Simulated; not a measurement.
# honeycomb ZnO monolayer: electron bands in an electric field

Honeycomb ZnO monolayer, a = 3.271 Å in the plane. A PBE calculation by the program (a plane-wave cutoff of 420 eV and 18 × 18 × 1 k-points). The field stands at right angles to the layer. Each panel has its zero at its own valence-band top.

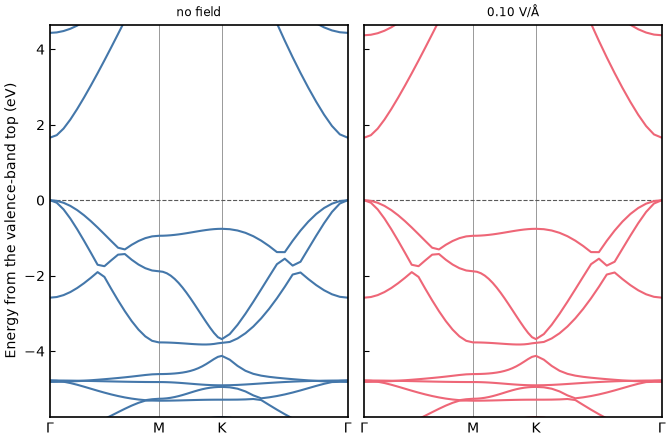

```
   field  gap on the path (eV)  smallest vertical gap (eV)  valence top  conduction bottom
no field                  1.66                        1.66            Γ                  Γ
0.10 V/Å                  1.66                        1.66            Γ                  Γ
```

The gap on this path changes by less than 0.01 eV. PBE as a rule gives too small a gap, so the measured one is probably larger.

Run times and hardware (PBE-D3(BJ), ZnO, 2 atoms, k-mesh 18×18×1, cutoff 420 eV), all on 2 threads of Arm Neoverse V2, shared host:

| run | wall time |
| --- | --- |
| SCF, bands and DOS | 7.2 s |
| SCF and bands | 7.8 s |
